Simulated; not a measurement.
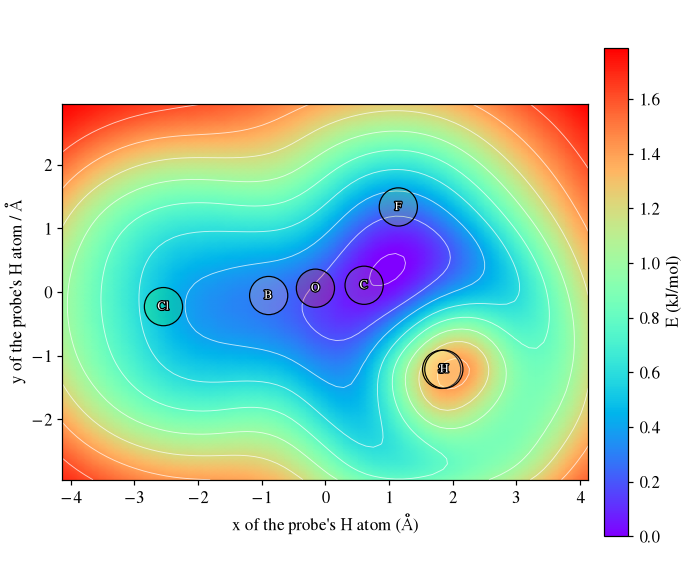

Energy landscape of CHBClFOS (SMILES FC1(S)OB1Cl) with the probe H2. 
- The probe is moved over a plane parallel to the molecule's main plane, 3.70 Å above it.
- The first coordinate is: x of the probe's H atom; the second: y of the probe's H atom.
- Nothing is relaxed (molecule and probe rigid, the probe upright with H nearest the plane).
- The grid has 15 × 11 points.
- Points are written as (first, second).
- Energies: kJ/mol, counted from the lowest grid point.
- The calculation used an electronic-structure code, RKS B3LYP-D4/def2-SVPD.

The picture shows a smooth colour map with a few white contour lines, labelled circles for the molecule's atoms, projected on the plane. Between grid points the surface is interpolated. 

Summarise what can be read from the map.

The lowest grid point is at (1.18 Å, 0.59 Å). No other kind of well shows on this grid. The highest grid point, (−4.13 Å, 2.95 Å), lies 1.79 kJ/mol above the lowest. Fitted over the points near the minimum, the curvatures are about 0.0041 and 0.012 eV/Å² along the soft and the stiff direction.

The whole map (165 points run) took 13 min on 1 thread of AMD EPYC 9R45 96-Core Processor (Zen 5) (shared host).
